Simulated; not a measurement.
# Structure of Tl₂S

Tl₂S, cubic, space group Fm3̄m (No. 225); a = 7.030 Å. The picture shows the structure after relaxing cell and atoms with LDA.

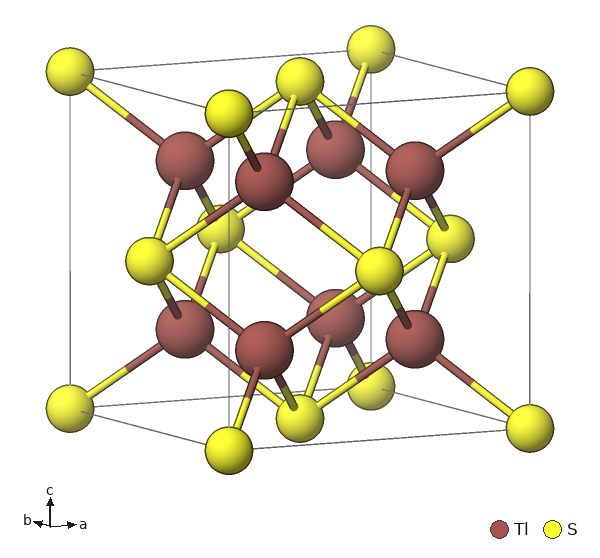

An atom on a face belongs half to this cell, one on an edge a quarter and one at a corner an eighth, since the neighbouring cells share it. That gives:

```
element        place  drawn  share of each  atoms
     Tl       inside      8              1      8
      S  at a corner      8            1/8      1
      S    on a face      6            1/2      3
```

So the cell holds 8 Tl and 4 S, which is four formula units of Tl₂S.

Its volume is 347.41 Å³ and the atoms in it weigh 1763.28 u, so the density is 1763.28 × 1.6605 / 347.41 = 8.43 g/cm³.

The structure was constructed for the calculation and doesn't come from an experiment.

The run (cell relaxation, LDA, Tl2S, 3 atoms, k-mesh 8×8×8, cutoff 420 eV) took 4.1 s on 4 threads of AMD EPYC 7R43 (Zen 3), shared host.
